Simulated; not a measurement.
GeAsH5: several calculations on one system

**1. Relaxation**

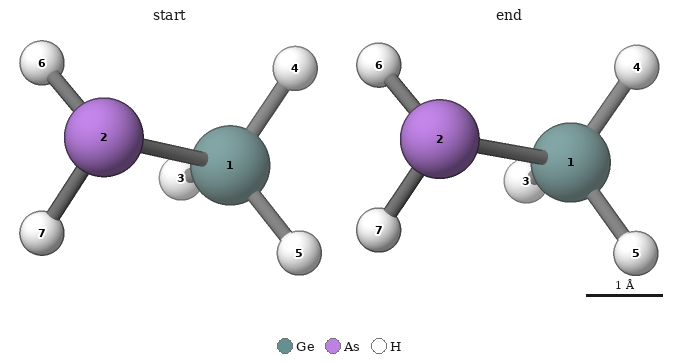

The structure of GeAsH₅ before (left) and after (right) a relaxation, at one scale.

Style: ball-and-stick. Shown from a free direction.

The run was meant to prepare an end point of a later path (torsion) calculation, from a guessed geometry; whether the relaxed structure still is that end point isn't judged here.

Level of theory: RHF/def2-SVP.

Input
```yaml
crystal:
  periodic: [false, false, false]
  atoms:
    - { symbol: Ge, position_ang: [-0.3509, -0.6643, -0.4841] }
    - { symbol: As, position_ang: [0.6675, 1.4434, 0.086] }
    - { symbol: H, position_ang: [-0.5451, -1.5118, 0.7514] }
    - { symbol: H, position_ang: [-1.7425, -0.3167, -1.0554] }
    - { symbol: H, position_ang: [0.4427, -1.357, -1.5921] }
    - { symbol: H, position_ang: [-0.2262, 1.6324, 1.3549] }
    - { symbol: H, position_ang: [1.8158, 0.7061, 0.8936] }
basis:
  gaussian: { orbitals: def2-SVP }
hamiltonian:
  xc: hf
relax:
  f_tol: 0.015
  max_steps: 40
```

Launched with:
```bash
dft run input.yaml --threads 1 --pin off --max-ram 2048MiB --backend cpu --events-out ev --progress --plain --runs-dir out
```

Describe what moved and what it gained.

The largest move after the best rigid fit is that of H3, 0.10 Å. By element the largest moves are H 0.10 Å, As 0.05 Å, Ge 0.05 Å. Some distances before and after: As2–H7 1.586 → 1.510 Å, As2–H6 1.563 → 1.510 Å, Ge1–As2 2.409 → 2.446 Å, Ge1–H3 1.511 → 1.534 Å. Among the angles between lasting bonds that change: H3–Ge1–H5 113.9° → 109.3°, Ge1–As2–H7 91.1° → 94.7°, As2–Ge1–H4 105.8° → 108.3°. After 4 geometry steps the energy has fallen by 0.117 eV. The largest force component goes from 1.5 to 0.011 eV/Å.

**2. Relaxation**

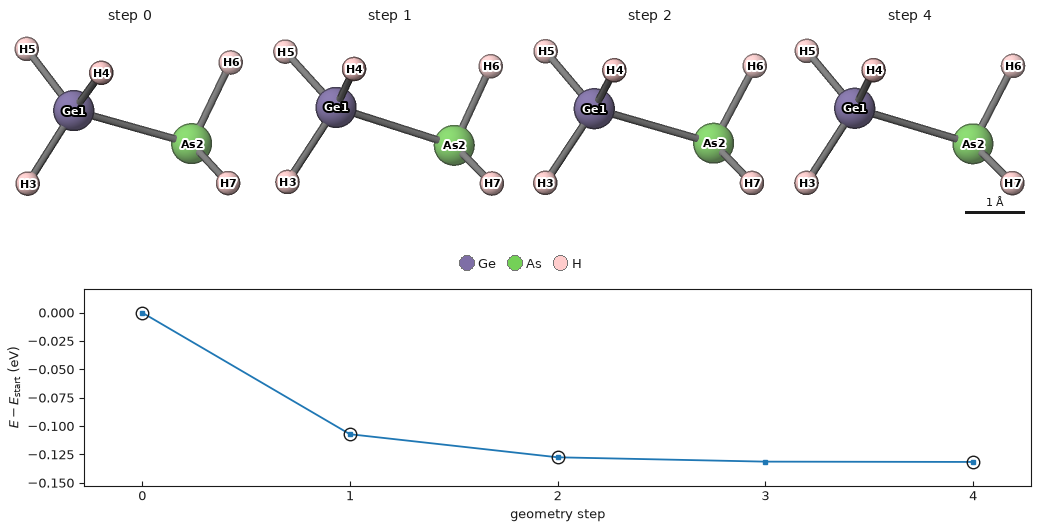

Frames of a relaxation of GeAsH₅, marked on the history of the run. The picture is a ball-and-stick view, seen from a free direction.

The run was meant to prepare an end point of a later path (torsion) calculation, from a guessed geometry; whether the relaxed structure still is that end point isn't judged here.

Theory: RHF/def2-SVP.

The input:
```yaml
crystal:
  periodic: [false, false, false]
  atoms:
    - { symbol: Ge, position_ang: [-0.3509, -0.6643, -0.4841] }
    - { symbol: As, position_ang: [0.6675, 1.4434, 0.086] }
    - { symbol: H, position_ang: [-0.5451, -1.5118, 0.7514] }
    - { symbol: H, position_ang: [-1.7425, -0.3167, -1.0554] }
    - { symbol: H, position_ang: [0.4427, -1.357, -1.5921] }
    - { symbol: H, position_ang: [0.24742, 2.11181, -1.26355] }
    - { symbol: H, position_ang: [-0.64964, 1.91368, 0.83326] }
basis:
  gaussian: { orbitals: def2-SVP }
hamiltonian:
  xc: hf
relax:
  f_tol: 0.015
  max_steps: 40
```

Launched with:
```bash
dft run input.yaml --threads 1 --pin off --max-ram 2048MiB --backend cpu --events-out ev --progress --plain --runs-dir out
```

### What happens along the run?

The atom that moves furthest after the best rigid fit is H4 (0.17 Å). By element the largest moves are H 0.17 Å, Ge 0.08 Å, As 0.03 Å. Among the contacts that change: As2–H7 1.586 → 1.510 Å, As2–H6 1.563 → 1.510 Å, Ge1–As2 2.409 → 2.446 Å, Ge1–H3 1.511 → 1.534 Å. Bond angles that change, for instance: As2–Ge1–H4 105.8° → 112.4°, H3–Ge1–H5 113.9° → 109.2°, Ge1–As2–H7 91.1° → 94.7°. After 4 geometry steps the energy has fallen by 0.132 eV. Largest force component: 1.1 eV/Å at the start, 0.013 eV/Å at the end. From step 0 to 1: H4 moves most (0.18 Å), energy −0.107 eV. From step 1 to 2: H6 moves most (0.08 Å), energy −0.020 eV. From step 2 to 4: H6 moves most (0.03 Å), energy −0.004 eV.

| step | E − E(0), eV | largest force component, eV/Å |
| --- | --- | --- |
| 0 | 0.0000 | 1.1206 |
| 1 | -0.1071 | 0.3164 |
| 2 | -0.1275 | 0.1036 |
| 3 | -0.1313 | 0.0711 |
| 4 | -0.1316 | 0.0132 |

**3. Path**

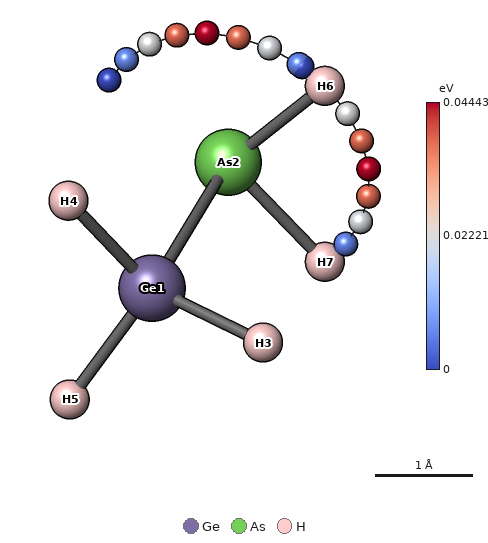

A search for the minimum-energy path of GeAsH$_{5}$ by the nudged elastic band. Images are numbered from 0 (start) to 8 (end). The start is drawn whole; smaller spheres mark the moving atoms (H) in the later images, joined by lines and coloured by the energy of the image relative to the start. Style: ball-and-stick. Shown from a free direction.

Method: RHF/def2-SVP. Settings: 7 movable images; climbing image; force threshold 0.05 eV/Å; iteration limit 60; starting path by image-dependent pair potential.

Q: What moves, how far, and at what cost in energy?

A: The motion is a rotation about the Ge1–As2 bond by about 120°. No bond forms or breaks between the ends. Among the angles between lasting bonds that change up to the highest image: As2–Ge1–H4 108.3° → 110.5°. The barrier is about 0.044 eV in both directions, with image 4 at the top; the ends have the same energy. The band converged in 4 iterations, with a climbing image at the top.

Time and hardware: 4 timed runs behind this needed 13 to 72 s of wall time each, on one thread of Arm Neoverse V1. The hosts were shared, and the program was a development build.
